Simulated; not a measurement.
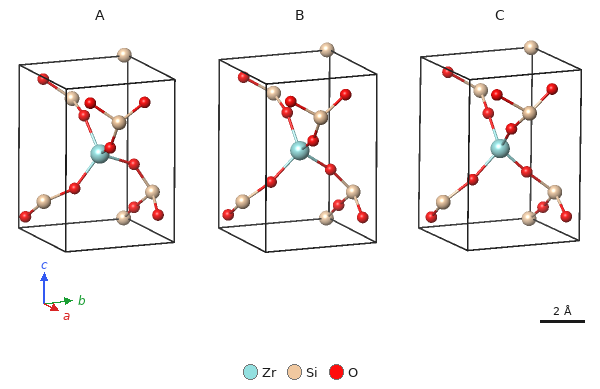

3 geometries from one relaxation of solid ZrSi₃O₈ (a generated structure, set up in P1) (coarse preliminary run), in shuffled order. Style: ball-and-stick. Shown: the cell of the calculation, reduced to other axes, slightly off an axis. Lengths and directions refer to the drawn axes.

Level of theory: DFT PBE, scalar-relativistic, plane waves, PAW. Settings: plane-wave cutoff 420 eV; k-point mesh 4 × 4 × 2; occupations gaussian; smearing width 0.1 eV; no spin polarisation; cell and atoms relaxed; force threshold 0.025 eV/Å; at most 60 steps.

Question: Put them in the order of the run, from the start to the converged end.

Answer: C, B, A. They are steps 0, 5, 16, at +3.063 eV per cell of the calculation, +69.0 meV per cell of the calculation relative to the last. The energy falls by 3.063 eV per cell of the calculation in 13 accepted moves (16 points after the start). Largest force component: 7.4 eV/Å at the start, 0.0043 eV/Å at the end. Pressure: 3.00 GPa at the start and −0.04 GPa at the end. The line search rejected the trial step at point 10 of the run, counted from 0. At 2 points the geometry stayed and the basis and grid were re-selected for the new cell (energy shift of 30.4 meV per cell of the calculation at most each time). The largest move relative to the cell is that of an O atom, 0.78 Å roughly along [−1 3 2]. By element the largest moves are O 0.78 Å, Si 0.38 Å, Zr 0.19 Å. The drawn cell changes as follows: a 5.503 → 5.371 Å (−2.4 %), b 5.507 → 5.373 Å (−2.4 %), c 8.027 → 7.625 Å (−5.0 %), α 89.7° → 90.0°, β 88.2° → 90.0°, γ 88.2° → 89.0°; the volume changes by −9.5 %. Some distances before and after: O–Si 1.894 → 1.629 Å, O–Zr 1.755 → 1.954 Å, O–Si 1.775 → 1.635 Å, O–Si 1.506 → 1.626 Å. Among the angles between lasting bonds that change: Zr–O–Si 173.8° → 143.2°, Zr–O–Si 168.9° → 140.1°, Zr–O–Si 165.4° → 140.1°. The space group, which depends on the tolerance, stays P1 (No. 1).

Time and hardware: the PBE cell relaxation behind this (12 atoms in its input) needed 47 s of wall time on 4 threads of Intel Xeon 6975P-C (Granite Rapids), with a peak memory of 0.72 GiB. Launch command: `dft run input.yaml --threads 4 --pin off --max-ram 8192MiB --backend cpu --events-out ev --progress --plain --runs-dir out`. The host was shared with other jobs. The program was a development build.
